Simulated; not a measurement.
## 1T-HfS2 under 1T-MnSeTe, AA: dipole of the cell against applied field, fitted and tested on a withheld row

System: 1T-HfS2 under 1T-MnSeTe, AA, 2 S, 1 Hf, 1 Te, 1 Mn and 1 Se in the cell. Cell as run: a = 3.613, b = 3.613, c = 27.089 Å, angles 90.0, 90.0, 120.0°, 6 atoms. From the study “Stack of 1T-HfS2 under 1T-MnSeTe, unshifted in a perpendicular field”.

Method: plane-wave DFT, PBE-D3(BJ), built-in PAW; response to a field along the normal, atoms held. There is no gap over 0.03 eV, with or without the field. For an open d or f shell that can be the fault of a semilocal functional without a Hubbard term. Spin-orbit coupling is left out, which matters for the bands of elements this heavy.

Results; the value marked ? is withheld:

```tsv
applied field (V/Å)	dipole of the cell (e·Å)
-0.3	-0.2037
-0.1	-0.0653
0	?
0.1	0.0731
0.5	0.3501
```

Q: Choose a law, fit it, and give the withheld dipole of the cell (applied field = 0 V/Å).

**Law.** In a weak field the induced dipole is proportional to the field, so the points should lie on a straight line whose intercept is the permanent dipole. In symbols, p = c0 + c1 F, with dipole of the cell in e·Å.

**Fit.** Least squares on 4 rows: the means are 0.05 for F and 0.03855 for the value; the sums about the means are Sxx = 0.35 and Sxy = 0.24229. So c1 = Sxy/Sxx = 0.692257 and c0 = 0.03855 − c1 × 0.05 = 0.0039371.

```tsv
applied field (V/Å)	computed	fit	computed − fit
-0.3	-0.2037	-0.20374	0.00004
-0.1	-0.0653	-0.06529	-0.00001
0.1	0.0731	0.07316	-0.00006
0.5	0.3501	0.35007	0.00003
```

The slope, 0.692 e Å²/V, is the response of the cell; times 14.40 eV Å it is a polarisability volume α of 9.97 Å³. Over the cell's area of 11.31 Å², 4πα/A = 11.1 Å, which in a slab model is d (1 − 1/ε).

**Prediction.** At applied field = 0 V/Å the law predicts 0.00394 e·Å. The computed value is 0.0039 e·Å, within one unit of its last digit of the prediction. The row lies between fitted rows, so this is an interpolation. The miss is of the size of the rounding of the printed values.

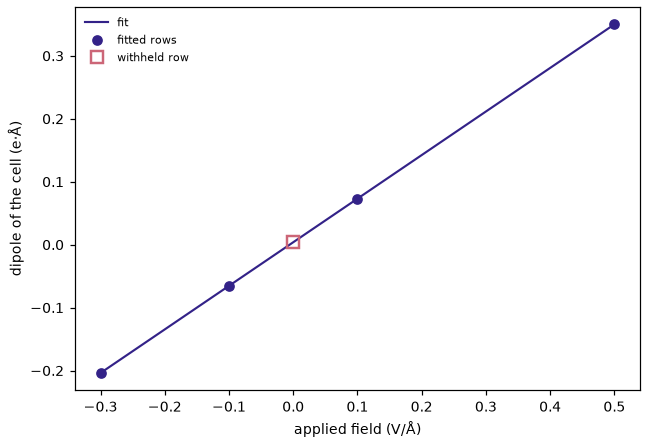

The rows, the fitted law and the withheld row.

Measured cost of this study's runs, whether or not they are used above (PBE-D3(BJ), spin-polarised, HfMnTeSeS2, 6 atoms, k-mesh 18×18×1, cutoff 420 eV), all on 4 threads of Arm Neoverse V2, shared host:

| run | runs | wall time |
| --- | --- | --- |
| SCF, bands and DOS | 2 | 76 to 78 s each |
| SCF and bands | 3 | 63 to 66 s each |

[Logs are printed without paths, hosts, clocks, repeated set-up lines and the standing remarks that a program may print on its own settings, such as how far it seeks lower states.]

[Hosts, paths, dates, database ids (printed as entryN), source tags and the programs' standing remarks are cut or masked in the printed files.]

[Maps of the electrostatic potential energy from the program leave out the sawtooth potential of an applied field or a dipole correction, so their vacuum need not be flat; planar profiles and work functions include it.]
